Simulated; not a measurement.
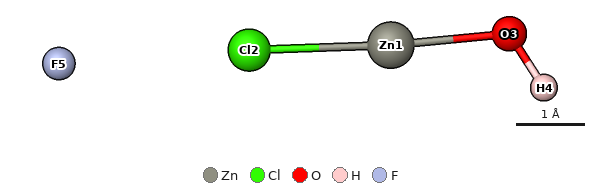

Figure 1. The starting structure (ball-and-stick view, seen on its broad side; atoms are numbered from 1 in the order of the input). Sticks mark near contacts.

# Nudged elastic band, with input and output: ZnHClOF

The run: nudged elastic band of ZnHClOF, multiplicity 2. Method and program: UKS BHLYP-D4/def2-mTZVP.

One setting was made poor on purpose. It belongs to a series of runs on one base structure; here: band between the two ends. Figures and captions count atoms from 1; the log counts them from 0 in places.

**The program's output**
```
Engine: dft, x86_64-unknown-linux-gnu
Functional definition: BHLYP
  parameter a = 0.5
  exchange = (1 - a)*b88_x + a*exact_x
  correlation = lyp_c
1010 factors; integrals over basis functions are off by at most 5.0e-4 eV
mean field evaluation 1: about -65705.9497 eV, gradient 5.5e1 eV
mean field evaluation 2: about -65349.1956 eV, gradient 1.4e2 eV
mean field evaluation 4: about -65705.4738 eV, gradient 5.0e1 eV
mean field evaluation 8: about -65720.7040 eV, gradient 1.0e0 eV
mean field evaluation 16: about -65720.7153 eV, gradient 5.6e-1 eV
mean field evaluation 32: about -65720.7909 eV, gradient 9.8e-6 eV
mean field -65720.79091584 eV, -2415.1945190052 hartree, gradient 7.6e-8 eV, S^2 0.752153; 5 other end points of the search recorded, 0 dependent functions left out
the calculation of the forces begins
reference -65720.79106878 eV, -2415.1945246254 hartree; 33, 32 occupied and 68, 69 virtual orbitals, 1010 factors
1010 factors; integrals over basis functions are off by at most 5.0e-4 eV
mean field evaluation 64: about -65721.5682 eV, gradient 9.4e-1 eV
mean field evaluation 96: about -65721.0878 eV, gradient 3.6e0 eV
mean field -65721.57281553 eV, -2415.2232532887 hartree, gradient 8.7e-6 eV, S^2 0.754884; 4 other end points of the search recorded, 0 dependent functions left out
[... from here on the field's lines of each further geometry are left out, up to the last ...]
NEB iter   1: max|band force component| = 2.865e0 eV/Å  barrier→ = 0.6687 eV  barrier← = 1.4678 eV  Δτ_max = 0.2000 Å  (936 SCF iters)
NEB iter   2: max|band force component| = 1.465e0 eV/Å  barrier→ = 0.2224 eV  barrier← = 1.0215 eV  Δτ_max = 0.2000 Å  (527 SCF iters)
NEB iter   3: max|band force component| = 7.445e-1 eV/Å  barrier→ = 0.0000 eV  barrier← = 0.7991 eV  Δτ_max = 0.1180 Å  (587 SCF iters)
NEB iter   4: max|band force component| = 4.576e-1 eV/Å  barrier→ = -0.0066 eV  barrier← = 0.7925 eV  CI = image 1  Δτ_max = 0.1473 Å  (610 SCF iters)
NEB iter   5: max|band force component| = 2.712e-1 eV/Å  barrier→ = -0.0032 eV  barrier← = 0.7959 eV  CI = image 1  Δτ_max = 0.0887 Å  (687 SCF iters)
NEB iter   6: max|band force component| = 2.515e-1 eV/Å  barrier→ = -0.0012 eV  barrier← = 0.7978 eV  CI = image 1  Δτ_max = 0.0501 Å  (706 SCF iters)
NEB iter   7: max|band force component| = 1.703e-1 eV/Å  barrier→ = -0.0005 eV  barrier← = 0.7986 eV  CI = image 1  Δτ_max = 0.0207 Å  (687 SCF iters)
NEB iter   8: max|band force component| = 5.753e-2 eV/Å  barrier→ = -0.0002 eV  barrier← = 0.7989 eV  CI = image 1  Δτ_max = 0.0203 Å  (625 SCF iters)
the calculation of the forces begins
reference -65721.47775625 eV, -2415.2197599245 hartree; 33, 32 occupied and 68, 69 virtual orbitals, 1010 factors
1010 factors; integrals over basis functions are off by at most 5.0e-4 eV
mean field evaluation 1472: about -65720.7148 eV, gradient 1.0e-4 eV
mean field evaluation 1504: about -65720.7015 eV, gradient 3.7e0 eV
mean field -65720.79124868 eV, -2415.1945312366 hartree, gradient 4.0e-7 eV, S^2 0.752130; 7 other end points of the search recorded, 0 dependent functions left out
the calculation of the forces begins
reference -65720.79140169 eV, -2415.1945368596 hartree; 33, 32 occupied and 68, 69 virtual orbitals, 1010 factors
NEB iter   9: max|band force component| = 1.315e-2 eV/Å  barrier→ = -0.0002 eV  barrier← = 0.7989 eV  CI = image 1  Δτ_max = 0.0000 Å  (1812 SCF iters)
```

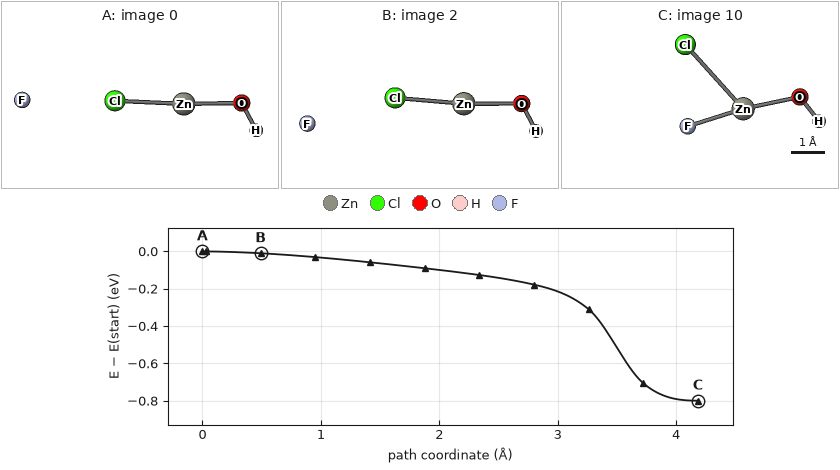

Figure 2. Images of the last band (counted from 0; ball-and-stick, seen on its broad side) above the energy along the path; the line is a cubic interpolation that uses the forces. No image lies above both ends; the end is 0.799 eV below the start. The path is 4.18 Å long. The band converged in 9 iterations.

```
Total energy: -65720.88558926 eV, -2415.1979981889 hartree
Atom 0 at     0.019387    -0.069828    -0.044618 Å, force     0.001384    -0.004985     0.001807 eV/Å
Atom 1 at    -0.011588     0.041738     2.057740 Å, force    -0.001703     0.006133     0.000033 eV/Å
Atom 2 at     0.016091    -0.057953    -1.814343 Å, force    -0.001146     0.004127    -0.004110 eV/Å
Atom 3 at     0.242978    -0.875187    -2.250050 Å, force     0.000689    -0.002483     0.003260 eV/Å
Atom 4 at    -0.012168     0.043828     4.914169 Å, force     0.000775    -0.002793    -0.000990 eV/Å
Dipole moment:     0.078632    -0.283227    -0.290378 e Å
this run last wrote the band of iteration 9 to [file]
```

**The last band as extended XYZ (Å, eV, eV/Å)**
```
5
Properties=species:S:1:pos:R:3:forces:R:3 image=0 energy=-65720.88526
Zn    0.0199   -0.0718   -0.0392    0.0017  -0.0060   0.0140
Cl   -0.0040    0.0143    2.0650   -0.0012   0.0044  -0.0128
O     0.0111   -0.0400   -1.8083   -0.0022   0.0080  -0.0104
H     0.2365   -0.8517   -2.2549    0.0012  -0.0045   0.0046
F    -0.0088    0.0317    4.9003    0.0005  -0.0019   0.0046
5
Properties=species:S:1:pos:R:3:forces:R:3 image=1 energy=-65720.88544
Zn    0.0194   -0.0698   -0.0446    0.0014  -0.0050   0.0018
Cl   -0.0116    0.0417    2.0577   -0.0017   0.0061   0.0000
O     0.0161   -0.0580   -1.8143   -0.0011   0.0041  -0.0041
H     0.2430   -0.8752   -2.2500    0.0007  -0.0025   0.0033
F    -0.0122    0.0438    4.9142    0.0008  -0.0028  -0.0010
5
Properties=species:S:1:pos:R:3:forces:R:3 image=2 energy=-65720.89531
Zn   -0.0007    0.0026   -0.0309   -0.0014   0.0049   0.0021
Cl   -0.1062    0.3826    2.0387   -0.0066   0.0238   0.0003
O     0.0464   -0.1671   -1.7918    0.0008  -0.0028  -0.0006
H     0.2837   -1.0219   -2.1407    0.0025  -0.0091   0.0092
F     0.0315   -0.1135    4.7877    0.0047  -0.0169  -0.0110
5
Properties=species:S:1:pos:R:3:forces:R:3 image=3 energy=-65720.91599
Zn   -0.0161    0.0580    0.0054   -0.0024   0.0088   0.0056
Cl   -0.1920    0.6917    2.0099   -0.0079   0.0285   0.0007
O     0.0833   -0.3000   -1.7246    0.0012  -0.0042   0.0055
H     0.3292   -1.1857   -1.9774    0.0029  -0.0106   0.0178
F     0.0504   -0.1814    4.5497    0.0062  -0.0224  -0.0296
5
Properties=species:S:1:pos:R:3:forces:R:3 image=4 energy=-65720.94368
Zn   -0.0268    0.0964    0.0497   -0.0026   0.0095   0.0072
Cl   -0.2695    0.9709    1.9577   -0.0082   0.0295  -0.0002
O     0.1258   -0.4532   -1.6251    0.0017  -0.0060   0.0131
H     0.3778   -1.3610   -1.7710    0.0021  -0.0074   0.0217
F     0.0473   -0.1705    4.2517    0.0071  -0.0256  -0.0419
5
Properties=species:S:1:pos:R:3:forces:R:3 image=5 energy=-65720.97548
Zn   -0.0359    0.1294    0.0963   -0.0028   0.0101   0.0135
Cl   -0.3391    1.2213    1.8832   -0.0071   0.0255  -0.0001
O     0.1663   -0.5992   -1.5024    0.0007  -0.0025   0.0094
H     0.4211   -1.5168   -1.5439    0.0019  -0.0069   0.0285
F     0.0422   -0.1522    3.9298    0.0073  -0.0262  -0.0513
5
Properties=species:S:1:pos:R:3:forces:R:3 image=6 energy=-65721.01170
Zn   -0.0431    0.1554    0.1480   -0.0032   0.0115   0.0231
Cl   -0.4007    1.4433    1.7932   -0.0057   0.0205  -0.0041
O     0.2030   -0.7314   -1.3618   -0.0002   0.0007   0.0129
H     0.4576   -1.6483   -1.3050    0.0011  -0.0039   0.0352
F     0.0379   -0.1364    3.5885    0.0080  -0.0288  -0.0672
5
Properties=species:S:1:pos:R:3:forces:R:3 image=7 energy=-65721.06306
Zn   -0.0440    0.1582    0.2249   -0.0047   0.0180   0.0447
Cl   -0.4540    1.6355    1.6986   -0.0088   0.0313  -0.0015
O     0.2343   -0.8436   -1.2059    0.0002  -0.0010   0.0311
H     0.4868   -1.7535   -1.0759    0.0006  -0.0023   0.0452
F     0.0317   -0.1140    3.2213    0.0128  -0.0460  -0.1195
5
Properties=species:S:1:pos:R:3:forces:R:3 image=8 energy=-65721.19469
Zn   -0.0245    0.0880    0.3845    0.0149  -0.0528   0.2221
Cl   -0.5004    1.8025    1.6021   -0.0339   0.1221   0.0301
O     0.2576   -0.9276   -1.0455   -0.0059   0.0210   0.1236
H     0.5101   -1.8376   -0.9151   -0.0033   0.0117   0.0680
F     0.0119   -0.0428    2.8369    0.0283  -0.1020  -0.4438
5
Properties=species:S:1:pos:R:3:forces:R:3 image=9 energy=-65721.59037
Zn    0.0234   -0.0842    0.6084    0.0655  -0.2358   0.3652
Cl   -0.5552    1.9999    1.4605   -0.0573   0.2065  -0.0074
O     0.2723   -0.9807   -0.9160   -0.0184   0.0663   0.1058
H     0.5260   -1.8946   -0.8063   -0.0131   0.0470  -0.0086
F    -0.0117    0.0422    2.5164    0.0233  -0.0841  -0.4550
5
Properties=species:S:1:pos:R:3:forces:R:3 image=10 energy=-65721.68433
Zn    0.0958   -0.3452    0.8296   -0.0009   0.0033  -0.0010
Cl   -0.6074    2.1879    1.1792    0.0006  -0.0023  -0.0007
O     0.2754   -0.9920   -0.8094    0.0036  -0.0129   0.0052
H     0.5300   -1.9090   -0.8726   -0.0039   0.0141   0.0003
F    -0.0391    0.1410    2.5361    0.0006  -0.0022  -0.0037
```

This output came from the following input.

**Input**
```yaml
crystal:
  periodic: [false, false, false]
  atoms:
    - { symbol: Zn, position_ang: [0.019931, -0.071788, -0.039168] }
    - { symbol: Cl, position_ang: [-0.003978, 0.014327, 2.06499] }
    - { symbol: O, position_ang: [0.011098, -0.039973, -1.808332] }
    - { symbol: H, position_ang: [0.236463, -0.851713, -2.254881] }
    - { symbol: F, position_ang: [-0.008814, 0.031746, 4.90029] }
magnetization:
  spin_polarized: true
  initial_magnetization: 1
basis:
  gaussian: { orbitals: def2-mTZVP }
hamiltonian:
  xc: { name: BHLYP }
  dispersion: d4
neb:
  order_check: false
  images: 9
  f_tol: 0.05
  max_iterations: 60
  initial_path: linear
  final_atoms:
    - { symbol: Zn, position_ang: [0.12470884, -0.44921549, 0.70743958] }
    - { symbol: Cl, position_ang: [-0.43154074, 1.55446, 2.35354514] }
    - { symbol: O, position_ang: [0.05452181, -0.19640776, -1.04412728] }
    - { symbol: H, position_ang: [0.26457944, -0.9529797, -1.58560712] }
    - { symbol: F, position_ang: [0.24243065, -0.87325805, 2.43164868] }
```

Launched with:
```bash
dft run input.yaml --threads 4 --pin off --max-ram 5120MiB --backend cpu --events-out ev --progress --plain --runs-dir out
```

**Summary**

- outcome: converged
- highest image above the start: 0.000 eV
- highest image above the end: 0.799 eV
- hardware: 4 threads of AMD EPYC (Zen 5), 32 GiB of memory available, shared host
- wall time: 2 min (CPU time 7.4 min)
- peak memory: 0.39 GiB

**Notes**

A deliberately poor setting: straight start. Whether the highest image is a saddle point, and of what order, was not checked.
